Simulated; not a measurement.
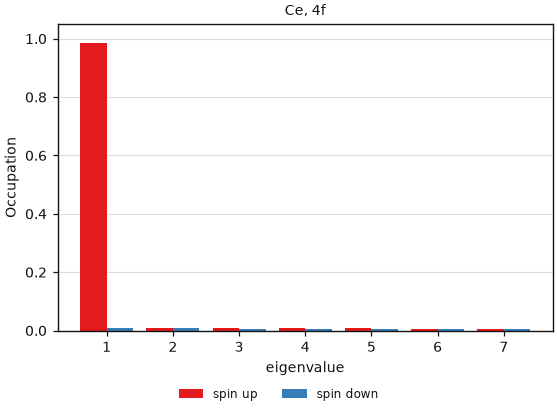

Eigenvalues of the local occupation matrix of the f shell (Löwdin-orthogonalised atomic projectors).

Calculation on CeSi2Ru2, space group C2/m (No. 12), 5 atoms in the cell, ThCr2Si2 type, strain e4 = −0.02, atoms carried along.

Computed with an electronic-structure code: DFT PBE+U, scalar-relativistic, plane waves, PAW, Ueff = 5 eV on Ce f, spin-polarised, 8×8×8 k mesh, 420 eV cutoff, Gaussian smearing of 0.05 eV.

How many states of the shell are filled, counting eigenvalues over 0.6?

Answer. Counting eigenvalues over 0.6 as filled, Ce has 1 filled f state (f¹), 1 up and 0 down; the eigenvalues sum to 1.1.

The run may have settled in a state above the lowest, so this need not be the ground state.

The PBE+U single point behind this (5 atoms in its input) took 75 s of wall time on 4 threads of Arm Neoverse V2, with a peak memory of 1.3 GiB. The host was shared, and the program was a development build.
